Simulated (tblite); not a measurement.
## Geometry relaxation of C$_{3}$H$_{13}$NO$_{2}$Si$_{3}$ (part 1 of 4)

The run: geometry relaxation of C$_{3}$H$_{13}$NO$_{2}$Si$_{3}$. Method and program: GFN2-xTB geometry optimisation, gas phase (tblite 0.8.0).

It belongs to a series of runs on one base structure; here: H on Si replaced by OH.

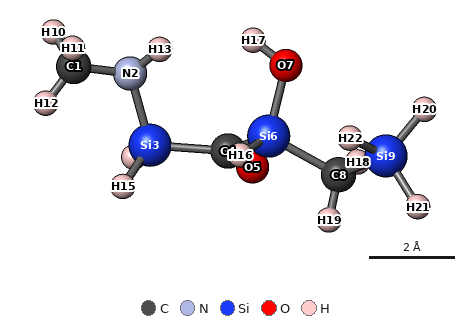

Figure 1. The structure as given in the input (ball-and-stick view, seen at a tilt; atoms are numbered from 1 in the order of the input).

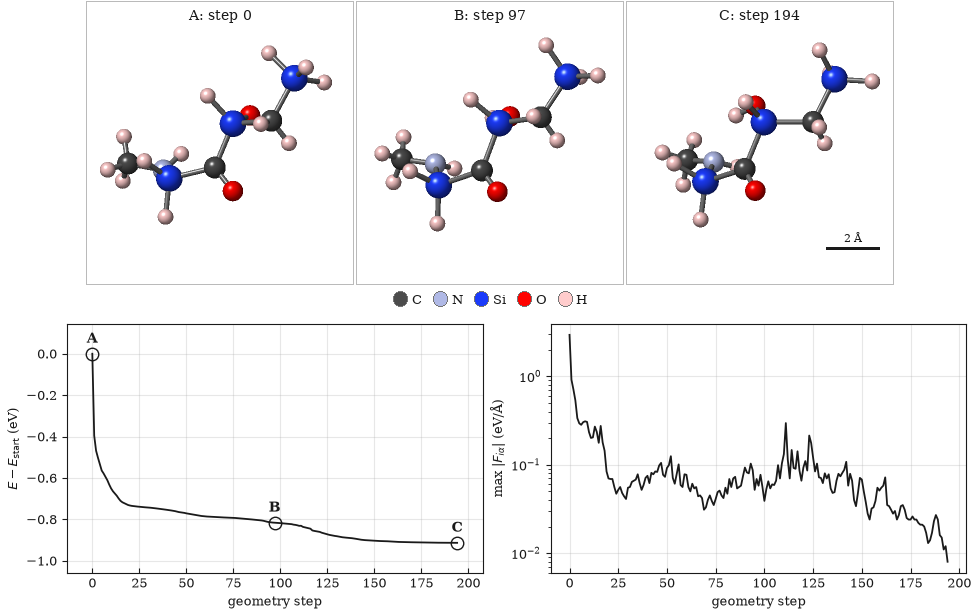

Figure 2. Frames of the relaxation (ball-and-stick view, seen at a tilt) above the curves, on which the letters mark them (steps are counted from 0).

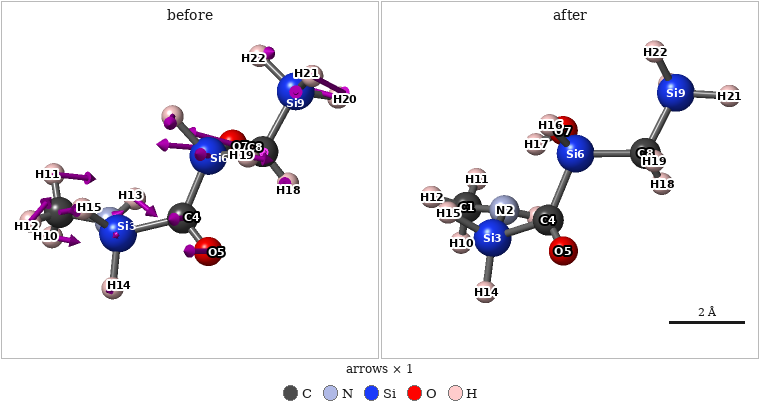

Figure 3. Before (left) and after (right) the relaxation, at one scale (ball-and-stick view, seen at a tilt). The pink arrows give the displacements, at true length. Over 194 geometry steps the energy falls by 0.913 eV. Largest force component: 2.9 eV/Å at the start, 0.008 eV/Å at the end. The atom that moves furthest after the best rigid fit is H21 (1.97 Å). Largest moves by element: H 1.97 Å, O 1.60 Å, C 0.86 Å, Si 0.81 Å, N 0.54 Å. Among the contacts that change: C4–Si6 1.819 → 1.936 Å, Si6–O7 1.721 → 1.627 Å, Si3–C4 1.846 → 1.931 Å, N2–Si3 1.785 → 1.733 Å. Among the angles that change: N2–Si3–H14 106.2° → 117.1°, N2–Si3–H15 114.6° → 104.3°, N2–C1–H12 116.7° → 108.5°. (Atoms are counted from 1 in the order of the input.)

These pictures come from the run below.

## Input file
```
{"job": {"kind": "relax", "xc": "GFN2-xTB", "basis": "xTB"}, "charge": 0, "multiplicity": 1}
C     -3.934100     0.432600     0.279600
N     -2.780300     0.006600    -0.454500
Si    -1.862800    -1.322700     0.305500
C     -0.118900    -1.271200    -0.297200
O      0.301100    -2.248900    -0.896000
Si     0.994900     0.134700     0.003500
O      0.848900     1.360900    -1.195700
C      2.767500    -0.502100    -0.137900
Si     3.977200     0.904700    -0.018000
H     -4.789100     0.471800    -0.464800
H     -3.860500     1.487400     0.634200
H     -4.267100    -0.217400     1.092900
H     -2.224000     0.761800    -0.833000
H     -2.452000    -2.585700    -0.216100
H     -1.927600    -1.350100     1.749800
H      0.819600     0.741300     1.339200
H     -0.057700     1.712800    -1.290800
H      2.848400    -1.019900    -1.123600
H      2.908900    -1.233300     0.661100
H      4.344700     1.365000    -1.373200
H      5.134700     0.410900     0.704300
H      3.317900     1.980100     0.728500
```

The first line tells a small driver script what to run in tblite; the rest is the geometry in Å.

Run as:
```bash
OMP_NUM_THREADS=1 python <driver script> task.json out
```

## Log
```
step      E/eV     max force
  0    -796.68364    3.612
  1    -797.07915    1.029
  2    -797.15193    1.027
  3    -797.18582    0.678
  4    -797.21646    0.439
  5    -797.24773    0.313
  6    -797.26174    0.350
  7    -797.27801    0.322
  8    -797.29461    0.324
  9    -797.31567    0.317
 10    -797.33426    0.261
 11    -797.34824    0.222
 12    -797.35877    0.225
 13    -797.36937    0.270
 14    -797.38269    0.264
 15    -797.39403    0.210
 16    -797.40102    0.320
 17    -797.40518    0.212
 18    -797.40979    0.158
 19    -797.41409    0.107
 20    -797.41658    0.082
 21    -797.41841    0.080
 22    -797.41965    0.070
 23    -797.42074    0.059
 24    -797.42170    0.052
 25    -797.42268    0.068
 26    -797.42372    0.073
 27    -797.42457    0.059
 28    -797.42520    0.050
 29    -797.42579    0.053
 30    -797.42651    0.066
 31    -797.42737    0.074
 32    -797.42834    0.081
 33    -797.42939    0.077
 34    -797.43058    0.085
 35    -797.43189    0.096
 36    -797.43311    0.071
 37    -797.43416    0.066
 38    -797.43525    0.086
 39    -797.43659    0.099
 40    -797.43808    0.099
 41    -797.43942    0.078
 42    -797.44060    0.101
 43    -797.44194    0.095
 44    -797.44374    0.106
 45    -797.44604    0.108
 46    -797.44827    0.113
 47    -797.44968    0.127
 48    -797.45104    0.109
 49    -797.45231    0.081
 50    -797.45449    0.097
 51    -797.45611    0.110
 52    -797.45816    0.140
 53    -797.45958    0.084
 54    -797.46113    0.072
 55    -797.46294    0.100
 56    -797.46442    0.117
 57    -797.46601    0.071
 58    -797.46712    0.077
 59    -797.46813    0.083
 60    -797.46905    0.081
 61    -797.46983    0.064
 62    -797.47039    0.052
 63    -797.47087    0.061
 64    -797.47141    0.078
 65    -797.47209    0.074
 66    -797.47278    0.058
 67    -797.47330    0.056
 68    -797.47370    0.048
 69    -797.47399    0.043
 70    -797.47434    0.035
 71    -797.47470    0.044
 72    -797.47515    0.049
 73    -797.47549    0.043
 74    -797.47581    0.040
 75    -797.47618    0.050
 76    -797.47676    0.060
 77    -797.47753    0.068
 78    -797.47837    0.067
 79    -797.47914    0.057
 80    -797.47988    0.066
 81    -797.48061    0.056
 82    -797.48137    0.086
 83    -797.48216    0.081
 84    -797.48307    0.078
 85    -797.48409    0.078
 86    -797.48502    0.075
 87    -797.48586    0.065
 88    -797.48669    0.060
 89    -797.48759    0.076
 90    -797.48880    0.098
 91    -797.49033    0.094
 92    -797.49293    0.106
 93    -797.49503    0.121
 94    -797.49697    0.104
 95    -797.49821    0.075
 96    -797.49902    0.089
 97    -797.49958    0.063
 98    -797.50013    0.094
 99    -797.50089    0.064
100    -797.50164    0.046
101    -797.50268    0.057
102    -797.50335    0.075
103    -797.50413    0.066
104    -797.50480    0.090
105    -797.50559    0.095
106    -797.50669    0.090
107    -797.50898    0.112
108    -797.51014    0.093
109    -797.51209    0.104
110    -797.51476    0.137
111    -797.51446    0.304
112    -797.51978    0.120
113    -797.52200    0.083
114    -797.52420    0.180
115    -797.52677    0.101
116    -797.52855    0.098
117    -797.53702    0.166
118    -797.53921    0.097
119    -797.54081    0.087
120    -797.54244    0.116
121    -797.54417    0.115
122    -797.54798    0.110
123    -797.55058    0.216
124    -797.55342    0.178
125    -797.55630    0.125
126    -797.55831    0.099
127    -797.56015    0.112
128    -797.56178    0.094
129    -797.56354    0.086
130    -797.56480    0.081
131    -797.56667    0.109
132    -797.56834    0.090
133    -797.56990    0.111
134    -797.57098    0.059
135    -797.57185    0.052
136    -797.57255    0.053
137    -797.57343    0.069
138    -797.57441    0.081
139    -797.57563    0.089
140    -797.57713    0.100
141    -797.57888    0.093
142    -797.58040    0.117
143    -797.58188    0.075
144    -797.58298    0.094
145    -797.58381    0.072
146    -797.58441    0.055
147    -797.58500    0.042
148    -797.58553    0.049
149    -797.58621    0.075
150    -797.58690    0.074
151    -797.58751    0.060
152    -797.58792    0.043
153    -797.58818    0.031
154    -797.58838    0.032
155    -797.58861    0.039
156    -797.58891    0.040
157    -797.58934    0.045
158    -797.58976    0.058
159    -797.59033    0.055
160    -797.59096    0.057
161    -797.59161    0.070
162    -797.59217    0.089
163    -797.59254    0.049
164    -797.59283    0.047
165    -797.59309    0.035
166    -797.59338    0.033
167    -797.59359    0.031
168    -797.59378    0.033
169    -797.59394    0.031
170    -797.59412    0.038
171    -797.59431    0.043
172    -797.59450    0.033
173    -797.59471    0.030
174    -797.59491    0.030
175    -797.59509    0.028
176    -797.59526    0.026
177    -797.59541    0.028
178    -797.59558    0.030
179    -797.59576    0.027
180    -797.59593    0.028
181    -797.59606    0.024
182    -797.59615    0.023
183    -797.59621    0.020
184    -797.59627    0.017
185    -797.59632    0.016
186    -797.59638    0.017
187    -797.59645    0.023
188    -797.59654    0.027
189    -797.59662    0.025
190    -797.59670    0.017
191    -797.59675    0.015
192    -797.59679    0.016
193    -797.59682    0.015
194    -797.59685    0.009
```

## Trajectory as extended XYZ (Å, eV, eV/Å), 37 of the 195 frames kept, from step=0 to step=194
```
22
Properties=species:S:1:pos:R:3:forces:R:3 step=0 energy=-796.68364
C    -3.9341    0.4326    0.2796   -1.7600   1.4060  -1.0760
N    -2.7803    0.0066   -0.4545    1.4820  -1.5180   1.2890
Si   -1.8628   -1.3227    0.3055   -2.3330   0.0790  -0.9290
C    -0.1189   -1.2712   -0.2972   -0.4130  -1.3270  -0.6280
O     0.3011   -2.2489   -0.8960    0.1710  -0.2550  -0.1490
Si    0.9949    0.1347    0.0035    1.9630   2.9460  -0.7180
O     0.8489    1.3609   -1.1957   -1.0270  -1.0780   1.3410
C     2.7675   -0.5021   -0.1379   -0.7920  -0.6490  -0.7150
Si    3.9772    0.9047   -0.0180    0.2920   0.5850  -0.3550
H    -4.7891    0.4718   -0.4648    0.4710  -0.1150   0.6720
H    -3.8605    1.4874    0.6342    0.1500  -0.7080   0.1330
H    -4.2671   -0.2174    1.0929    0.5160   0.0880  -0.2630
H    -2.2240    0.7618   -0.8330   -0.3150   0.0490   0.0350
H    -2.4520   -2.5857   -0.2161    0.0750   0.3670   0.1510
H    -1.9276   -1.3501    1.7498    0.1070   0.1450   0.4310
H     0.8196    0.7413    1.3392   -0.2760  -0.0510  -0.1730
H    -0.0577    1.7128   -1.2908    0.9780  -0.2110  -0.0540
H     2.8484   -1.0199   -1.1236    0.0980   0.1760   0.8360
H     2.9089   -1.2333    0.6611    0.1010  -0.0200  -0.2760
H     4.3447    1.3650   -1.3732   -0.0180  -0.0290   0.2960
H     5.1347    0.4109    0.7043    0.3250   0.0240   0.1310
H     3.3179    1.9801    0.7285    0.2060   0.0970   0.0220
22
Properties=species:S:1:pos:R:3:forces:R:3 step=5 energy=-797.24773
C    -3.9772    0.4696    0.2392   -0.1900   0.0740   0.0510
N    -2.7528    0.0066   -0.3483    0.2940  -0.0920   0.0130
Si   -1.9373   -1.3596    0.2909    0.1350  -0.0670  -0.0620
C    -0.1283   -1.2957   -0.3266   -0.2170   0.0190   0.1170
O     0.3147   -2.2710   -0.9049    0.0510  -0.0880  -0.0640
Si    1.0391    0.1906    0.0041   -0.1840  -0.0950  -0.1650
O     0.8223    1.3278   -1.1481   -0.0600   0.0170   0.0540
C     2.7675   -0.4980   -0.1580   -0.0360  -0.0930  -0.0800
Si    3.9992    0.9140   -0.0247    0.1480   0.1330   0.0140
H    -4.8084    0.4686   -0.4739    0.1040   0.0740  -0.0320
H    -3.8492    1.4660    0.6525   -0.1450   0.2330   0.0290
H    -4.2284   -0.1946    1.0524   -0.2170  -0.1490   0.1700
H    -2.2588    0.7370   -0.8322   -0.0080  -0.0480  -0.1490
H    -2.4887   -2.6032   -0.2213   -0.2220  -0.1160  -0.0090
H    -1.9191   -1.3357    1.7629    0.0190  -0.0230  -0.0120
H     0.7887    0.7493    1.3302   -0.1500   0.0590   0.0880
H    -0.0338    1.7216   -1.3045    0.1210  -0.0080  -0.0030
H     2.8624   -1.0381   -1.0970    0.0560   0.0110  -0.0190
H     2.9104   -1.2327    0.6294    0.0690  -0.0240   0.0510
H     4.3523    1.3757   -1.3641    0.0740   0.0690   0.0070
H     5.1638    0.4249    0.7098    0.1500   0.0720   0.0120
H     3.3515    1.9963    0.7297    0.2060   0.0430  -0.0100
22
Properties=species:S:1:pos:R:3:forces:R:3 step=11 energy=-797.34824
C    -3.9879    0.4886    0.2688   -0.0060   0.0460  -0.0620
N    -2.7090    0.0390   -0.2335   -0.0490   0.0490   0.1070
Si   -1.9789   -1.4269    0.2791    0.0570   0.1610   0.0150
C    -0.1649   -1.3425   -0.3344    0.0370   0.0780  -0.0130
O     0.3176   -2.2968   -0.9186   -0.0730  -0.1120  -0.0300
Si    1.0056    0.1618    0.0065    0.0880  -0.0870   0.0580
O     0.8227    1.3213   -1.1232    0.0570   0.0060  -0.1380
C     2.7735   -0.4872   -0.1669    0.1050   0.1180   0.0890
Si    4.0510    0.9209   -0.0257   -0.0330  -0.0140   0.0100
H    -4.7626    0.4961   -0.5050    0.0490  -0.0890  -0.0670
H    -3.9215    1.5087    0.6634    0.0370  -0.1310   0.0920
H    -4.3046   -0.1950    1.0579    0.0440   0.2010  -0.0830
H    -2.2931    0.6697   -0.9031   -0.1410  -0.1660   0.0240
H    -2.6161   -2.6526   -0.2171   -0.0170   0.0810   0.0530
H    -1.9042   -1.3542    1.7497   -0.0550  -0.1710  -0.0400
H     0.6980    0.7547    1.3188   -0.0170  -0.1180  -0.0620
H    -0.0068    1.7458   -1.3205   -0.0050  -0.0050   0.0500
H     2.8991   -1.0402   -1.1012   -0.0690   0.1710   0.0670
H     2.9411   -1.2242    0.6204   -0.0100   0.0800   0.0150
H     4.4035    1.4190   -1.3585    0.0460  -0.0510   0.0450
H     5.2507    0.4737    0.7064   -0.0920  -0.0100  -0.1370
H     3.4765    2.0396    0.7343    0.0470  -0.0360   0.0060
22
Properties=species:S:1:pos:R:3:forces:R:3 step=16 energy=-797.40102
C    -3.9955    0.5083    0.2729    0.0200  -0.0100   0.0440
N    -2.6837    0.0778   -0.1489   -0.0520  -0.0820   0.2270
Si   -1.9856   -1.4282    0.2756   -0.0410  -0.0450   0.0740
C    -0.1699   -1.3609   -0.3514   -0.0190  -0.0400  -0.0760
O     0.2839   -2.3355   -0.9280   -0.0080   0.0400   0.0270
Si    1.0080    0.1438   -0.0036   -0.0790   0.0550  -0.0170
O     0.8416    1.3009   -1.1456    0.0020  -0.0830  -0.0240
C     2.7913   -0.4509   -0.1413   -0.0720   0.0020  -0.0090
Si    4.0748    0.9378   -0.0274    0.0260   0.0610  -0.0010
H    -4.7142    0.4868   -0.5499   -0.0310   0.0440   0.0110
H    -3.9568    1.5154    0.6943    0.0130   0.0920  -0.1230
H    -4.3542   -0.1504    1.0562    0.0180  -0.1230   0.0120
H    -2.3572    0.5803   -0.9502    0.0400   0.1590  -0.2750
H    -2.6837   -2.6343   -0.1920    0.0690   0.0590  -0.0610
H    -1.9162   -1.4336    1.7377   -0.0140  -0.0610   0.1290
H     0.6395    0.7122    1.2974   -0.0060  -0.0480   0.0230
H     0.0163    1.7508   -1.3043    0.0170  -0.0040   0.0390
H     2.8993   -0.9768   -1.0884    0.0570  -0.0300  -0.0200
H     2.9630   -1.1946    0.6352    0.0280   0.0150   0.0200
H     4.4509    1.4252   -1.3482    0.0060   0.0090  -0.1370
H     5.2805    0.4863    0.6609    0.1210  -0.1420   0.0360
H     3.5575    2.0589    0.7464   -0.0930   0.1320   0.1000
22
Properties=species:S:1:pos:R:3:forces:R:3 step=22 energy=-797.41965
C    -3.9943    0.5120    0.2778    0.0000   0.0130  -0.0090
N    -2.6729    0.0948   -0.1289    0.0420  -0.0090  -0.0450
Si   -1.9882   -1.4216    0.2959    0.0260  -0.0290  -0.0130
C    -0.1785   -1.3635   -0.3605    0.0030  -0.0080   0.0690
O     0.2723   -2.3428   -0.9298   -0.0410   0.0240  -0.0020
Si    1.0015    0.1392   -0.0089   -0.0090  -0.0030  -0.0350
O     0.8438    1.2808   -1.1665   -0.0440  -0.0330   0.0330
C     2.7924   -0.4335   -0.1355    0.0070   0.0050  -0.0180
Si    4.0841    0.9569   -0.0240    0.0100   0.0210  -0.0020
H    -4.7065    0.4883   -0.5507   -0.0230  -0.0230  -0.0100
H    -3.9613    1.5285    0.6754   -0.0280   0.0500   0.0100
H    -4.3550   -0.1546    1.0549    0.0190   0.0100   0.0340
H    -2.3826    0.5637   -0.9744    0.0090  -0.0340   0.0300
H    -2.6783   -2.6161   -0.2045    0.0180   0.0080  -0.0460
H    -1.9263   -1.4721    1.7625   -0.0170   0.0140  -0.0040
H     0.6262    0.6872    1.2990   -0.0140  -0.0030   0.0000
H     0.0245    1.7521   -1.2891    0.0080   0.0220   0.0000
H     2.9096   -0.9612   -1.0817    0.0490  -0.0150   0.0020
H     2.9710   -1.1760    0.6414    0.0120   0.0260   0.0140
H     4.4571    1.4219   -1.3640   -0.0370   0.0070   0.0500
H     5.2938    0.4563    0.6455   -0.0350  -0.0060  -0.0250
H     3.5571    2.0790    0.7639    0.0440  -0.0360  -0.0320
```

The GFN2-xTB geometry optimisation behind this (22 atoms in its input) took 2.4 s of wall time on one thread of Arm Neoverse V1, with a peak memory of 0.18 GiB. The host was shared, so the time is rough.
